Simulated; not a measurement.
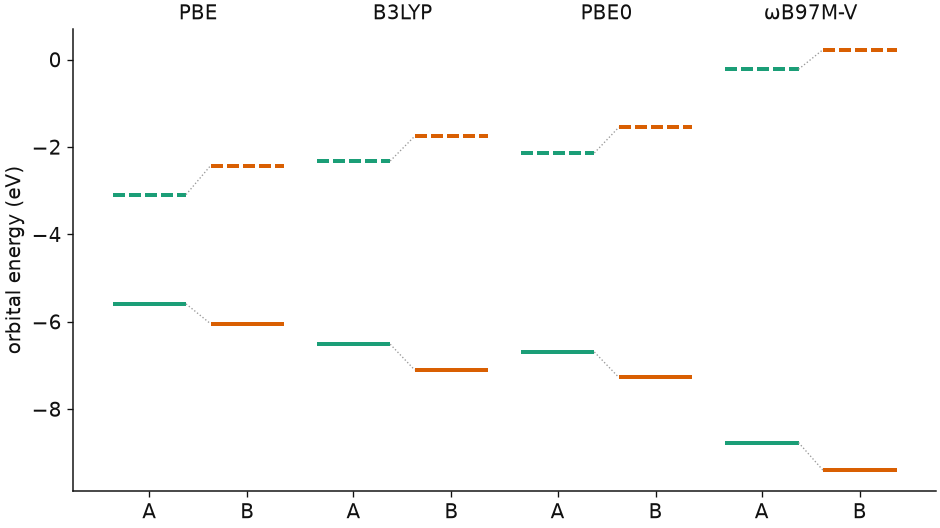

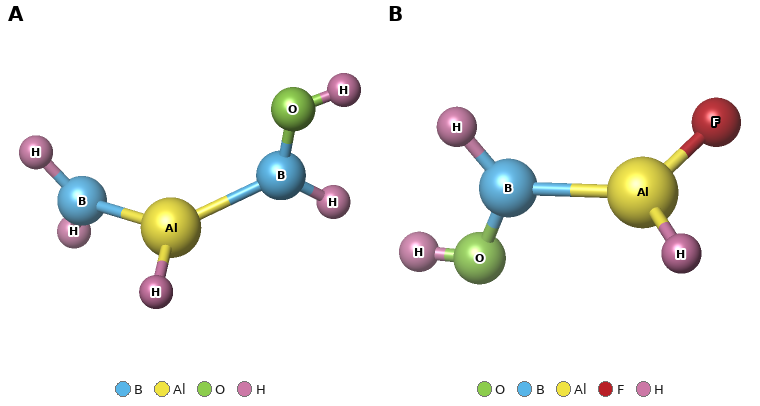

One change: A, AlB₂H₅O (SMILES [BH2][AlH][BH]O), becomes B, AlBH₃OF (SMILES O[BH][AlH][F]). BH₂ on Al is replaced by F. HOMO (solid) and LUMO (dashed) computed in def2-TZVPP at PBE0-D4/def2-TZVP geometries, both minima by their frequencies, gas phase. Empty levels above zero depend strongly on the basis.

Question: What does the change do to HOMO and LUMO?

Answer: PBE: the HOMO falls by 0.45 eV, the LUMO rises by 0.66 eV, and the separation goes from 2.50 to 3.62 eV. B3LYP: the HOMO falls by 0.59 eV, the LUMO rises by 0.57 eV, and the separation goes from 4.19 to 5.35 eV. PBE0: the HOMO falls by 0.58 eV, the LUMO rises by 0.59 eV, and the separation goes from 4.56 to 5.73 eV. ωB97M-V: the HOMO falls by 0.64 eV, the LUMO rises by 0.45 eV, and the separation goes from 8.55 to 9.63 eV.

Question: Do the functionals agree on the effect?

Answer: They agree on the direction for both levels; the HOMO shift lies between −0.64 and −0.45 eV and the LUMO shift between 0.45 and 0.66 eV, while the separations themselves differ by up to 6.0 eV between functionals.

Note: one conformer of each flexible molecule.
